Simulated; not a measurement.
# AlPd2: one candidate of a structure search, part 2 of 2

Where does this trial cell of AlPd2 go when cell and atoms are let free?

DFT PBE, scalar-relativistic, plane waves, PAW. Earlier steps stand in the parts before.

### Step 4. Spin check on a coarse mesh

The input, input.yaml:

```yaml
crystal:
  lattice:
    - [4.4376037254, 0.0, 0.0]
    - [-2.2188018627, 3.8430775582, 0.0]
    - [0.0, 0.0, 2.737033563]
  atoms:
    - { symbol: Al, position: [0.0, 0.0, 0.5] }
    - { symbol: Pd, position: [0.3333333333, 0.6666666667, 0.0], spin: 1.0 }
    - { symbol: Pd, position: [0.6666666667, 0.3333333333, 0.0], spin: 1.0 }
basis:
  ecutwfc: 420
kpoints:
  mp_grid: { grid: [6, 6, 6] }
hamiltonian:
  xc: pbe
scf:
  occupations: { method: gaussian, width: 0.1 }
  lower_state_search: "off"
output:
  forces: true
  stress: true
  eigenvalues: true
  populations: true
magnetization:
  spin_polarized: true
```

Run with:

```
> dft run input.yaml --threads 1 --pin off --max-ram 2560MiB --backend cpu --events-out ev --progress --plain --runs-dir out
```

Log (excerpt; [...] marks lines left out):

```text
[...]
SCF converged after 16 iterations
Magnetization: 0.0000 μB (19.5000 up, 19.5000 down)
Absolute magnetization: 0.0000 μB (∫|ρ↑−ρ↓|, with the PAW one-centre terms)
Spin contamination: 0.0000 ħ² per cell (⟨S²⟩ above its minimum at these occupations)
Per-site moments (μB) at R_I (Å): [(5.538126721495837e-7, 1.1290263447375), (-5.740846201432193e-7, 1.056846328494669), (-5.740846201432194e-7, 1.056846328494669)]
[...]
       -0.237000       0.000000       0.000000
       -0.000000      -0.237000       0.000000
        0.000000       0.000000      -0.272024
  P = ⅓ Tr σ = -0.2487 GPa (-2.487 kbar)
--- Band table (eV; the first three rows and the last of 56) ---
[... band rows left out ...]
[...]
--- Löwdin populations: 3 sites ---
  site symbol       q [e]    m [muB]
     0     Al      3.9158     0.0000
     1     Pd     17.3733    -0.0000
     2     Pd     17.3733    -0.0000
  spilling = 0.008659 (of n_electrons = 39.000000)
```

Wall time 7.6 s (1 thread of Arm Neoverse V2, shared host); peak memory 0.31 GiB.

Per atom:

```
atom  Löwdin electrons
 Al1              3.92
 Pd2             17.37
 Pd3             17.37
```

The Löwdin counts miss 0.34 of the 39 electrons, which the atomic orbitals do not span, so they are no charges.

The same cell is solved with trial moments on Pd. The largest site moment that stays is 0.00 μB and the cell's total 0.00 μB. The workflow keeps spin only above 0.25 μB on a site, so the next run goes without spin.

### Step 5. Full relaxation

The end of the coarse run is made exact in the group found at a tolerance of 0.06 Å and reduced to its primitive cell, now 3 atoms.

The input, input.yaml:

```yaml
crystal:
  lattice:
    - [4.4376037254, 0.0, 0.0]
    - [-2.2188018627, 3.8430775582, 0.0]
    - [0.0, 0.0, 2.737033563]
  atoms:
    - { symbol: Al, position: [0.0, 0.0, 0.5] }
    - { symbol: Pd, position: [0.3333333333, 0.6666666667, 0.0] }
    - { symbol: Pd, position: [0.6666666667, 0.3333333333, 0.0] }
basis:
  ecutwfc: 420
kpoints:
  mp_grid: { grid: [12, 12, 16] }
hamiltonian:
  xc: pbe
scf:
  occupations: { method: gaussian, width: 0.1 }
output:
  forces: true
  stress: true
  eigenvalues: true
  write_density: true
  write_potential: true
  elf: true
  volumetric_format: npy
relax:
  adjacent_minimum: "off"
  f_tol: 0.01
  max_steps: 80
  cell: { stress_tol: 0.05 }
```

Run with:

```
> dft run input.yaml --threads 1 --pin off --max-ram 2560MiB --backend cpu --events-out ev --progress --plain --runs-dir out
```

Log (excerpt; [...] marks lines left out):

```text
Warning: RAYON_NUM_THREADS=1 ignored (pool sized by the plan → 1); use --threads N
[...]
[... 4 set-up lines as earlier in the session ...]
[...]
Crystal: 3 atoms, lattice volume = 46.678 Å³
[...]
  F+E_penalty+E_count = -14484.38080517 eV   max|allowed force component| = 2.591e-16 eV/Å   (the final SCF, on the basis selected at the relaxed cell)
  cell:  # Å, volume = 46.6775 Å³
    - [4.437603725443379, 0.0, 0.0]
    - [-2.2188018627216897, 3.843077558162432, 0.0]
    - [0.0, 0.0, 2.737033563]
  atoms:
    - { symbol: Al, position: [0.0, 0.0, 0.49999999999999994] }
    - { symbol: Pd, position: [0.33333333333333326, 0.6666666666666665, 0.0] }
    - { symbol: Pd, position: [0.6666666666666666, 0.33333333333333326, 0.0] }
```

Wall time 23 s (1 thread of Arm Neoverse V2, shared host); peak memory 0.42 GiB.

Relaxation path:

```csv
step,energy from step 1 (eV/cell),largest force component (eV/Å),pressure (GPa),volume (Å³)
1,0.0000,0.0000,0.01,46.68
2,0.0000,0.0000,0.01,46.68
```

Step 1 is the start. Step 2 repeats the geometry before it on a plane-wave basis chosen anew for that cell, so its energy need not be comparable with the rows above.

|  | before | after | change |
| --- | --- | --- | --- |
| a (Å) | 4.438 | 4.438 | 0.0 % |
| b (Å) | 4.438 | 4.438 | 0.0 % |
| c (Å) | 2.737 | 2.737 | 0.0 % |
| volume (Å³/atom) | 15.56 | 15.56 | 0.0 % |
| shortest distance (Å) | 2.562 | 2.562 | 0.0 % |
| space group (0.01 Å) | P6/mmm | P6/mmm | same |

The run keeps the 24 symmetry operations of the start, so it could not have lowered the symmetry.

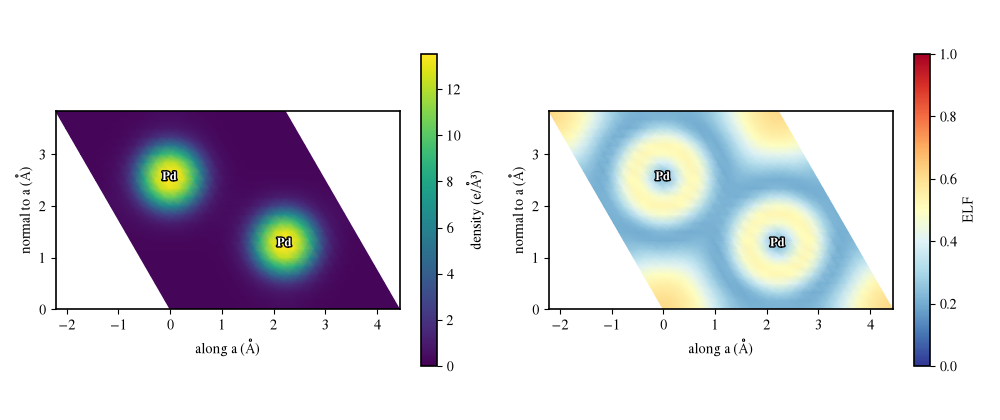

Density (left) and ELF (right) in a lattice plane of the grid's cell (edges 4.44 and 4.44 Å, at 0.000 of the third edge), which holds Pd. Only atoms in the plane are labelled. Both are smooth fields of the valence electrons: close to the nuclei they are not physical.

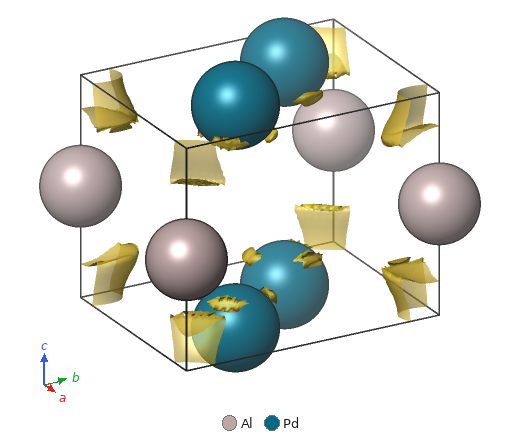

Surface of ELF = 0.55, drawn in one cell.

Outside the cores ELF peaks at 0.61 on the Al–Al line, 1.4 Å from Al.

### Step 6. Variant: hubbard.sites [{species: Pd, l: d, u_eff: 6.0}], hubbard.double_counting fll, occupations.method cold

The input, input.yaml:

```yaml
crystal:
  lattice:
    - [4.4376037254, 0.0, 0.0]
    - [-2.2188018627, 3.8430775582, 0.0]
    - [0.0, 0.0, 2.737033563]
  atoms:
    - { symbol: Al, position: [0.0, 0.0, 0.5] }
    - { symbol: Pd, position: [0.3333333333, 0.6666666667, 0.0] }
    - { symbol: Pd, position: [0.6666666667, 0.3333333333, 0.0] }
basis:
  ecutwfc: 420
kpoints:
  mp_grid: { grid: [12, 12, 16] }
hamiltonian:
  xc: pbe
  hubbard: { sites: [{ species: Pd, l: d, u_eff: 6.0 }], double_counting: fll }
scf:
  occupations: { method: cold, width: 0.1 }
output:
  forces: true
  eigenvalues: true
  stress: true
```

Run with:

```
> dft run input.yaml --threads 1 --pin off --max-ram 2560MiB --backend cpu --events-out ev --progress --plain --runs-dir out
```

Log (excerpt; [...] marks lines left out):

```text
Warning: RAYON_NUM_THREADS=1 ignored (pool sized by the plan → 1); use --threads N
Al: projections on atomic orbitals take those of the free atom [Ne] 3s2 3p1, of charge +0.00 (hamiltonian.pseudopotentials.projection_atoms); the dataset's partial waves leave at most 3.3e-8 of an orbital's norm unspanned inside its sphere
[...]
--- Forces (eV/Å), atoms counted from 1 ---
  atom   1  Al     0.00000000    -0.00000000     0.00000000
  atom   2  Pd    -0.00000000    -0.00000000     0.00000000
  atom   3  Pd     0.00000000     0.00000000     0.00000000
[...]
--- Stress (GPa, compression-positive) ---
        2.958852       0.000000       0.000000
        0.000000       2.958852       0.000000
        0.000000       0.000000       1.964170
  P = ⅓ Tr σ = 2.6273 GPa (26.273 kbar)
--- Band table (eV; the first three rows and the last of 171) ---
[... band rows left out ...]
[...]
Occupation matrices written to <dir>
```

It took 15 s on 1 thread of Arm Neoverse V2, shared host; peak memory 0.5 GiB.

| run | ending | energy change | pressure (GPa) | gap (eV) | force (eV/Å) | cycles | time |
| --- | --- | --- | --- | --- | --- | --- | --- |
| step 5 | converged | 0 | 0.0 | 0.00 | 0.00 | - | 23 s |
| variant | converged | +920.3 meV/atom (σ→0) (U changed: no physical gain or loss) | 2.6 | 0.00 | 0.00 | 8 | 15 s |

Changing the Hubbard U and smearing moves the energy by +920.3 meV/atom (σ→0 values), and the pressure goes from 0.0 to 2.6 GPa. The U term adds an energy of its own, so the shift says nothing about which run is better.

### Step 7. Summary of results

This closing draws on all 2 parts. Changes of volume or cell count from the first structure of part 1.

| quantity | value |
| --- | --- |
| symmetry at the end (tolerance 0.05 Å) | space group P6/mmm (No. 191) |
| conventional cell | a = 4.438 Å, b = 4.438 Å, c = 2.737 Å, α = 90.00°, β = 90.00°, γ = 120.00° |
| volume | 15.56 Å³/atom |
| energy over the elements | -0.39 eV/atom |
| gap on the mesh | none (metal) |

What this shows: The symmetry goes from space group P6_3mc (No. 186) to space group P6/mmm (No. 191), and the volume per atom shrinks by 8.7 % from the first guess. A negative formation energy is needed for stability but isn't enough; other structures and compounds were not set against it here. No finished test with a distortion of lower symmetry is shown, so the end may be a saddle point. Other magnetic orders were not searched.
